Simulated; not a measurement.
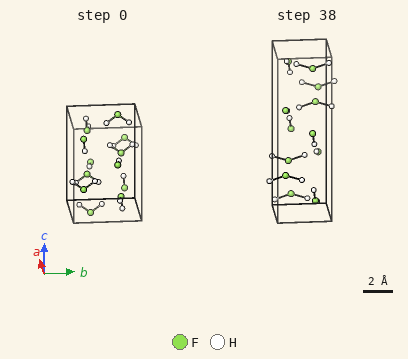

The structure of crystalline H2F (a generated structure, set up in I4_1/amd) before (left) and after (right) a relaxation, at one scale.

The picture is a ball-and-stick view of the conventional cell (2 times the calculation's cell), seen from a free direction. Lengths and directions refer to the drawn axes.

The start is a swapped structure.

All numbers below come from DFT, PAW plane waves, PBE. Set-up: plane-wave cutoff 420 eV; k-point mesh 5 × 5 × 5; occupations fermi dirac; smearing width 0.1 eV; no spin polarisation; cell and atoms relaxed; at most 40 steps.

Q: Describe what moved and what it gained.

A: The relaxation stopped without meeting its thresholds, so the last structure isn't shown to be converged. The energy falls by 10.343 eV per cell of the calculation in 33 accepted moves (38 points after the start). Largest force component: 2.7 eV/Å at the start, 0.0072 eV/Å at the end. Pressure: 31.37 GPa at the start and −0.07 GPa at the end. The line search rejected the trial steps at points 11, 30 of the run. The SCF was repeated 3 times at an unchanged geometry on a basis and grid sized afresh for the cell, which shifted the energy by 0.328 eV per cell of the calculation at most. The largest moves relative to the cell, 0.86 Å, are those of F atoms. By element the largest moves are F 0.86 Å, H 0.79 Å. The drawn cell changes as follows: a = b 4.848 → 3.854 Å (−20.5 %), c 7.071 → 12.333 Å (+74.4 %); the volume changes by +10.2 %. Some distances before and after: F–H 1.009 → 1.224 Å. The space group stays I4_1/amd (No. 141).

Cost: the run behind this (12 atoms in its input) lasted 19 s of wall time on 2 threads of AMD EPYC 9R45 (Zen 5), with a peak memory of 0.44 GiB. Launch command: `dft run input.yaml --threads 2 --pin off --max-ram 2560MiB --backend cpu --events-out ev --progress --plain --runs-dir out`. The host was shared, and the program was a development build.
